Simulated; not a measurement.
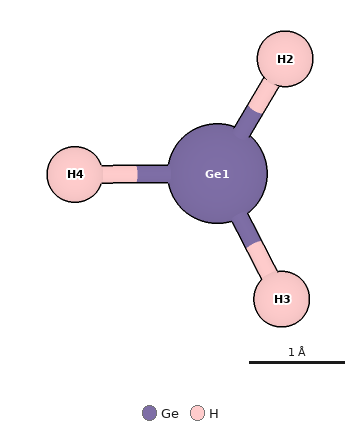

Figure 1. The input geometry (ball-and-stick view, seen on its broad side; atoms are numbered from 1 in the order of the input). Sticks mark near contacts.

**GeH$_{3}$: geometry relaxation**

The run: geometry relaxation of GeH$_{3}$, multiplicity 2. Method and program: PBE0/def2-SVP, UKS.

Figures and captions count atoms from 1; the log counts them from 0 in places.

## The program's output
```
The last accepted step is kept in runs//last_step.txt (removed where the run ends without a failure and the disk answers)
Functional definition: PBE0
  name "PBE0"
  parameter a = 0.25
  parameter kappa = 0.804
  parameter beta = 0.06672455060314922
  exchange = (1 - a)*pbe_x(kappa = kappa, mu = beta*pi^2/3) + a*exact_x
  correlation = pbe_c(beta = beta)
512 factors; integrals over basis functions are off by at most 1.7e-4 eV
mean field evaluation 1: about -56550.9186 eV, gradient 8.8e0 eV
mean field evaluation 2: about -56551.0736 eV, gradient 7.2e0 eV
mean field evaluation 4: about -56551.1699 eV, gradient 1.5e-1 eV
mean field evaluation 8: about -56551.1720 eV, gradient 4.5e-3 eV
mean field -56551.17201603 eV, -2078.2172398279 hartree, gradient 8.2e-5 eV, S^2 0.751884; 0 other end points of the search recorded, 0 dependent functions left out
the calculation of the forces begins
reference -56551.17203701 eV, -2078.2172405990 hartree; 18, 17 occupied and 29, 30 virtual orbitals, 512 factors
relax step   1: F+E_penalty+E_count = -56551.17201603 eV  Δ(F+E_penalty+E_count) = +0.000e0 eV  max|allowed force component| = 1.052e-1 eV/Å  Δτ_max = 0.0000 Å  (22 SCF iters, accepted)
these checks for a lower state are left out or cut short: starts, cluster_reference, orbital_swaps, neighbouring_geometries, increment
512 factors; integrals over basis functions are off by at most 1.7e-4 eV
mean field evaluation 16: about -56551.1730 eV, gradient 9.3e-4 eV
mean field -56551.17300817 eV, -2078.2172762885 hartree, gradient 1.5e-5 eV, S^2 0.751824; 0 other end points of the search recorded, 0 dependent functions left out
the calculation of the forces begins
reference -56551.17302912 eV, -2078.2172770584 hartree; 18, 17 occupied and 29, 30 virtual orbitals, 512 factors
relax step   2: F+E_penalty+E_count = -56551.17300817 eV  Δ(F+E_penalty+E_count) = -9.921e-4 eV  max|allowed force component| = 2.304e-2 eV/Å  Δτ_max = 0.0113 Å  (23 SCF iters, accepted)
these checks for a lower state are left out or cut short: starts, cluster_reference, orbital_swaps, neighbouring_geometries, increment
512 factors; integrals over basis functions are off by at most 1.7e-4 eV
mean field -56551.17305161 eV, -2078.2172778850 hartree, gradient 3.0e-5 eV, S^2 0.751824; 0 other end points of the search recorded, 0 dependent functions left out
the calculation of the forces begins
reference -56551.17307256 eV, -2078.2172786549 hartree; 18, 17 occupied and 29, 30 virtual orbitals, 512 factors
relax step   3: F+E_penalty+E_count = -56551.17305161 eV  Δ(F+E_penalty+E_count) = -4.344e-5 eV  max|allowed force component| = 5.657e-3 eV/Å  Δτ_max = 0.0022 Å  (19 SCF iters, accepted)
512 factors; integrals over basis functions are off by at most 1.7e-4 eV
mean field evaluation 32: about -56551.1730 eV, gradient 1.4e-2 eV
```

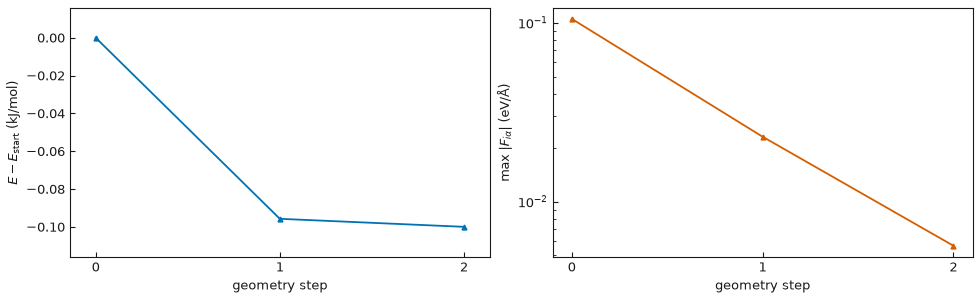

Figure 2. Progress of the relaxation, step by step (the first geometry is step 0 here and step 1 in the log). The largest move after the best rigid fit is that of Ge1, 0.011 Å. Largest moves by element: Ge 0.011 Å, H 0.004 Å. Distances before and after: Ge1–H2 1.536 → 1.542 Å. The energy falls by 0.10 kJ/mol in 2 geometry steps. The largest force component goes from 0.11 to 0.0057 eV/Å. (Atoms are counted from 1 in the order of the input.)

```
mean field -56551.17305161 eV, -2078.2172778850 hartree, gradient 3.0e-5 eV, S^2 0.751824; 1 other end points of the search recorded, 0 dependent functions left out
the calculation of the forces begins
reference -56551.17307256 eV, -2078.2172786549 hartree; 18, 17 occupied and 29, 30 virtual orbitals, 512 factors
Total energy: -56551.17307256 eV, -2078.2172786549 hartree
Atom 0 at     0.062651    -0.054198    -0.052161 Å, force     0.000623    -0.000181    -0.000350 eV/Å
Atom 1 at    -0.159555    -0.091232    -1.577752 Å, force     0.002528     0.000180     0.005657 eV/Å
Atom 2 at     0.551579    -1.419933     0.471185 Å, force    -0.000363     0.005541    -0.002665 eV/Å
Atom 3 at     1.039126     1.073162     0.340028 Å, force    -0.002788    -0.005540    -0.002642 eV/Å
Dipole moment:     0.001593    -0.000321    -0.000765 e Å
```

## Trajectory as extended XYZ (Å, eV, eV/Å), 3 frames, from step=1 to step=3
```
4
Properties=species:S:1:pos:R:3:forces:R:3 step=1 energy=-56551.17202
Ge    0.0723   -0.0563   -0.0569   -0.1052   0.0352   0.0599
H    -0.1622   -0.0912   -1.5747    0.0076  -0.0034  -0.0831
H     0.5480   -1.4181    0.4715    0.0426  -0.0691   0.0183
H     1.0357    1.0734    0.3414    0.0550   0.0373   0.0049
4
Properties=species:S:1:pos:R:3:forces:R:3 step=2 energy=-56551.17301
Ge    0.0622   -0.0543   -0.0521   -0.0131   0.0056   0.0082
H    -0.1586   -0.0910   -1.5761   -0.0051  -0.0012  -0.0230
H     0.5517   -1.4182    0.4705    0.0057  -0.0213   0.0081
H     1.0385    1.0713    0.3391    0.0124   0.0169   0.0067
4
Properties=species:S:1:pos:R:3:forces:R:3 step=3 energy=-56551.17305
Ge    0.0627   -0.0542   -0.0522    0.0006  -0.0002  -0.0003
H    -0.1596   -0.0912   -1.5778    0.0025   0.0002   0.0057
H     0.5516   -1.4199    0.4712   -0.0004   0.0055  -0.0027
H     1.0391    1.0732    0.3400   -0.0028  -0.0055  -0.0026
```

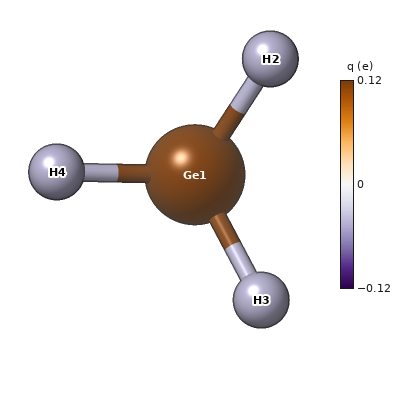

Figure 3. Mulliken charges, as the colour of each atom (ball-and-stick view, seen at a tilt; atoms are numbered from 1 in the order of the input). By element: Ge +0.12 and H −0.04 e.

This output came from the following input.

## Input
```yaml
crystal:
  periodic: [false, false, false]
  atoms:
    - {symbol: Ge, position_ang: [0.072300, -0.056300, -0.056900]}
    - {symbol: H, position_ang: [-0.162200, -0.091200, -1.574700]}
    - {symbol: H, position_ang: [0.548000, -1.418100, 0.471500]}
    - {symbol: H, position_ang: [1.035700, 1.073400, 0.341400]}
basis:
  gaussian:
    orbitals: def2-SVP
total_charge: 0
magnetization:
  spin_polarized: true
  initial_magnetization: 1
hamiltonian:
  xc: pbe0
relax: {}
```

Launch command:
```bash
dft run molecule.yaml --threads 1 --pin off --max-ram 3480MiB --events-out events.jsonl --progress --plain --runs-dir runs
```

## Summary

| quantity | value |
| --- | --- |
| outcome | converged |
| total energy | −2078.217279 hartree |
| basis functions | 47 |
| largest force | 0.007 eV/Å |
| ⟨S²⟩ | 0.752 |
| SCF solution under orbital rotations | stable |
| dipole moment | 0.01 D |
| hardware | 1 thread of Arm Neoverse V1, 24 GiB of memory available, shared host |
| wall time | 5.1 s |
| peak memory | 0.11 GiB |
